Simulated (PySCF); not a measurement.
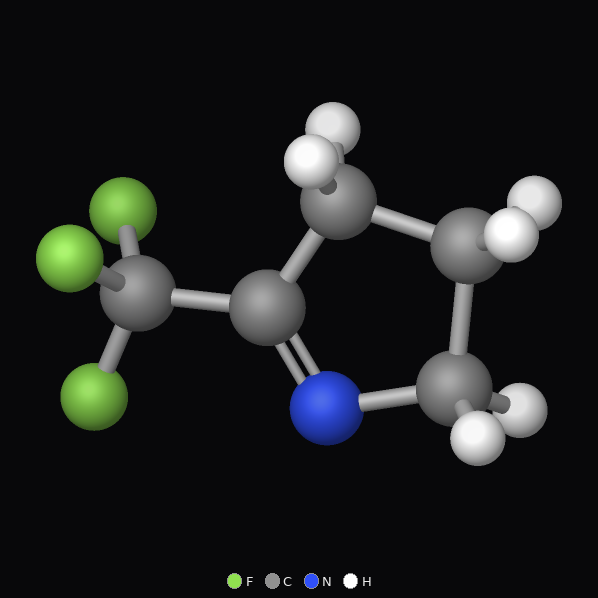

Geometry: a frame of a GFN2-xTB molecular-dynamics simulation, not a minimum. Level of theory: PBE0/pcSseg-1, gas phase (PySCF 2.14.0).

What does the calculation give?

The species is C₅H₆F₃N (`FC(F)(F)C1=NCCC1`).
- dipole moment: 3.60 D
- HOMO energy (Kohn–Sham orbital): −8.28 eV
- LUMO energy (Kohn–Sham orbital): −1.18 eV
- HOMO–LUMO gap: 7.10 eV

The PBE0/pcSseg-1 NMR shielding run behind this (15 atoms in its input) needed 81 s on one thread (processor not recorded).
